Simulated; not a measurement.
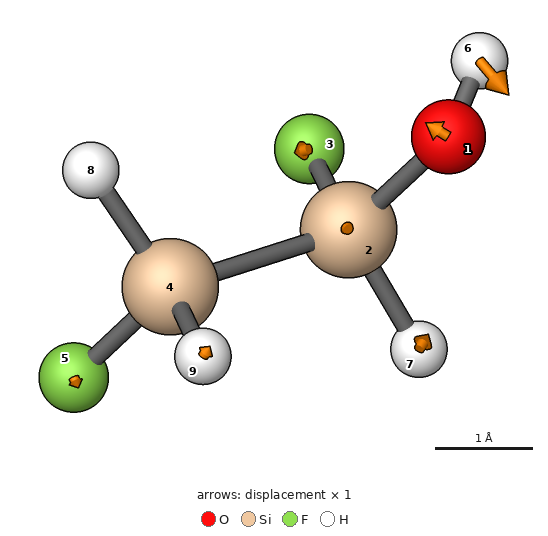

This is a relaxation of Si₂H₄OF₂ (coarse preliminary run). The starting structure is drawn; orange arrows show the displacements, at their true length. The two geometries are superimposed by the best rigid fit.

The picture is a ball-and-stick view, seen from a free direction.

The start comes from a force field.

Level of theory: RKS PBE-D4/def2-SVP. (force threshold 0.03 eV/Å; at most 200 steps)

Atoms of which element are displaced furthest, and by how much?

Answer. Hydrogen: up to 0.54 Å, against 0.29 Å for oxygen.

Describe the change and its energy.

Answer. Over 9 accepted moves (10 points after the start) the energy falls by 22.5 kJ/mol. Largest force component: 1.5 eV/Å at the start, 0.015 eV/Å at the end. The line search rejected the trial step at point 7 of the run, counted from 0. H6 moves most after the best rigid fit: 0.54 Å. By element the largest moves are H 0.54 Å, O 0.29 Å, F 0.22 Å, Si 0.11 Å. Some distances before and after: Si2–Si4 2.281 → 2.352 Å, Si4–F5 1.600 → 1.647 Å, Si2–F3 1.615 → 1.644 Å, O1–H6 0.996 → 0.973 Å. Bond angles that change, for instance: O1–Si2–Si4 113.0° → 103.3°, Si4–Si2–H7 109.4° → 116.4°, Si2–Si4–F5 113.4° → 108.9°. Among other motions, groups turn about O1–Si2 by about 60°. The run took of the order of 40 core-seconds on a shared host.
